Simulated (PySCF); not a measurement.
## Single-point calculation, with input and output: C2H5GaSi (charge +1)

- system: C2H5GaSi, charge +1, multiplicity 2
- method: HF/aug-cc-pVDZ, UHF (PySCF 2.14.0)

The run did not end well. The geometry is that of the parent species in another charge or spin state. The geometry comes from this level: GFN2-xTB.

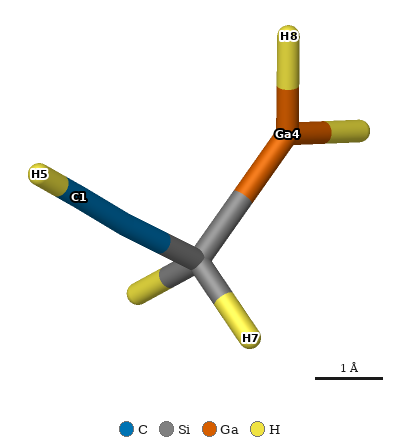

**Figure 1.** The structure (stick view, seen at a tilt; atoms are numbered from 1 in the order of the input). Sticks mark near contacts.

## The input (calc.py)
```python
from pyscf import gto, scf

mol = gto.M(
    atom='input.xyz',
    max_memory=1860,
    basis='aug-cc-pvdz',
    charge=1,
    spin=1,
    verbose=3,
)

myscf = scf.UHF(mol)
myscf.conv_tol = 1e-06
myscf.kernel()

energy = myscf.e_tot
print(f'total energy: {energy:.8f} hartree')
```

## File input.xyz
```
9

C      2.004580    -0.917610    -1.314450
C      1.318990    -0.151810    -0.688870
Si     0.196430     0.963350     0.284860
Ga    -1.814270    -0.293530     0.751020
H      2.617500    -1.576590    -1.861070
H     -0.020190     2.168490    -0.548450
H      0.957680     1.367070     1.490080
H     -2.135200    -1.825000     0.362520
H     -3.125530     0.265630     1.524370
```

Run on 1 thread of Arm Neoverse V1, 24 GiB of memory available, shared host.

Launched with:
```bash
OMP_NUM_THREADS=1 python calc.py
```

## The program's output
```
WARN: HOMO -0.248371200201877 >= LUMO -0.248371200201877

SCF not converged.
SCF energy = -2290.390077473 after 50 cycles  <S^2> = 0.87409996  2S+1 = 2.1204716
total energy: -2290.39007747 hartree
```

## What the run reported

- outcome: not converged
- total energy: −2290.390077 hartree
- basis functions: 154
- ⟨S²⟩: 0.874
- wall time: 44 s
- peak memory: 0.64 GiB

## Diagnosis

The run did not converge. Its last values aren't those of a finished run. Also noted for this run: dipole of an ion depends on the origin; spin contamination.
